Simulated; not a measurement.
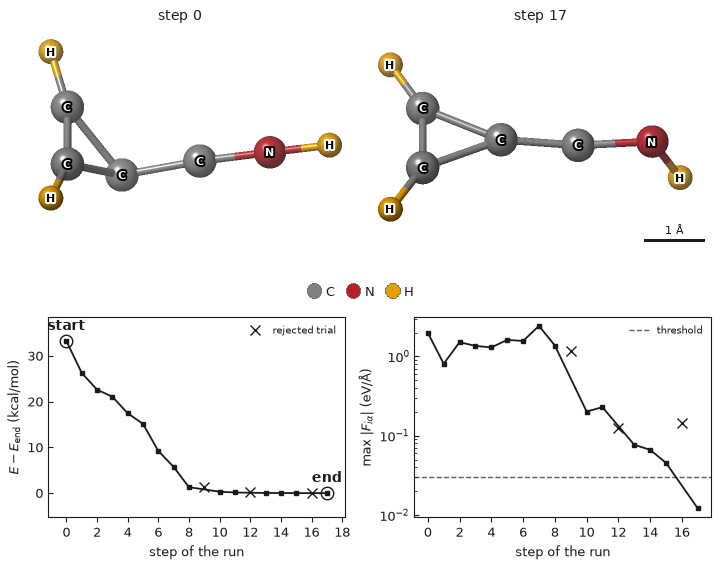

First and last geometry of a relaxation of C₄H₃N, with the history of the run. The picture is a ball-and-stick view, seen from a free direction.



All numbers below come from an electronic-structure code, RKS PBE-D4/def2-SVP.

The input:
```yaml
crystal:
  periodic: [false, false, false]
  atoms:
    - {symbol: C, position_ang: [-0.706136, 0.298859, -0.431258]}
    - {symbol: C, position_ang: [0.199925, 0.931815, 0.359514]}
    - {symbol: N, position_ang: [0.953606, 1.571727, 1.043781]}
    - {symbol: C, position_ang: [-0.172100, -0.925298, -1.129741]}
    - {symbol: C, position_ang: [-0.893061, -1.162608, -0.113753]}
    - {symbol: H, position_ang: [1.588929, 2.120809, 1.622810]}
    - {symbol: H, position_ang: [0.429694, -1.123542, -1.996562]}
    - {symbol: H, position_ang: [-1.427624, -1.734902, 0.620794]}
basis:
  gaussian: {orbitals: def2-SVP}
hamiltonian: {xc: pbe, dispersion: d4}
relax: {f_tol: 0.03, max_steps: 250}
```

Command:
```bash
dft run in.yaml --threads 2 --pin off --events-out ev --progress --plain --max-ram 4352MiB
```

> Did the run converge, and what did it change?

It converged. The largest move after the best rigid fit is that of C1, 0.96 Å. By element the largest moves are C 0.96 Å, H 0.85 Å, N 0.47 Å. Some distances before and after: C1–C2 1.359 → 1.306 Å, C2–N3 1.202 → 1.254 Å, C4–C5 1.268 → 1.319 Å, C1–C4 1.507 → 1.477 Å. Bond angles that change, for instance: C2–N3–H6 179.6° → 112.3°, C2–C1–C4 114.3° → 153.1°, C1–C4–H7 136.3° → 146.3°. After 14 accepted moves (17 points after the start) the energy has fallen by 33.2 kcal/mol. The largest force component goes from 2 to 0.012 eV/Å. The line search rejected the trial steps at points 9, 12, 16 of the run, counted from 0. The run took 33 s on 2 threads of Intel Xeon Platinum 8259CL @ 2.50GHz, with other jobs on the host.

```tsv
step	E − E(0), kcal/mol	largest force component, eV/Å	note
0	0.00	1.9825	
1	-6.96	0.8084	
2	-10.63	1.5105	
3	-12.16	1.3563	
4	-15.78	1.2972	
5	-18.10	1.6154	
6	-24.02	1.5635	
7	-27.52	2.4244	
8	-31.95	1.3720	
9	-31.81	1.1669	rejected
10	-32.92	0.2021	
11	-33.10	0.2291	
12	-33.08	0.1242	rejected
13	-33.21	0.0770	
14	-33.21	0.0666	
15	-33.24	0.0456	
16	-33.23	0.1456	rejected
17	-33.24	0.0122
```
